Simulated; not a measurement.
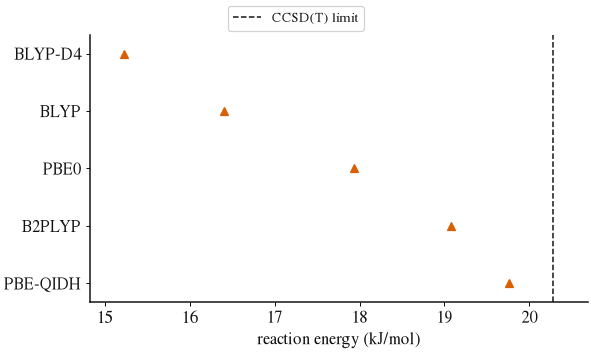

Electronic reaction energy of InN₂H₄Br ([NH2][In]([NH2])[Br]) + Si₂H₅OCl (O[SiH2][SiH2]Cl) → InNH₃OBr ([NH2][In]([OH])[Br]) + Si₂NH₆Cl (N[SiH2][SiH2]Cl) (SMILES in brackets) at several levels (functionals in def2-TZVPP unless a basis is named), isolated molecules at PBE0-D4 triple-zeta geometries, minima by their frequencies, no zero-point or thermal terms. The line is frozen-core CCSD(T) at the basis limit (MP2 extrapolated from triple and quadruple zeta, plus CCSD(T) less MP2 in a smaller set). B2PLYP and PBE-QIDH hold a correlation term that converges slowly with the basis, so part of the distance to the limit is basis error. No dispersion term is added to BLYP, PBE0, B2PLYP and PBE-QIDH. Core potentials past Kr.

Question: What range do the values span, the line included?

Answer: From 15.2 kJ/mol (BLYP-D4) to 20.3 kJ/mol (CCSD(T) limit).

Question: What do zero-point energy and temperature add?

Answer: Zero-point change −0.1 kJ/mol; at 298.15 K and 1 bar the CCSD(T) limit plus thermal terms gives an enthalpy of reaction of 20.2 and a free energy of 20.3 kJ/mol (harmonic PBE0-D4 modes, ideal gas).

Known limits of this run: no scalar relativity up to krypton; outer-core shells are correlated without core-valence functions, which makes the correlated values less sure; spin-orbit coupling is left out, and with In it can shift these values; one conformer of each flexible molecule.
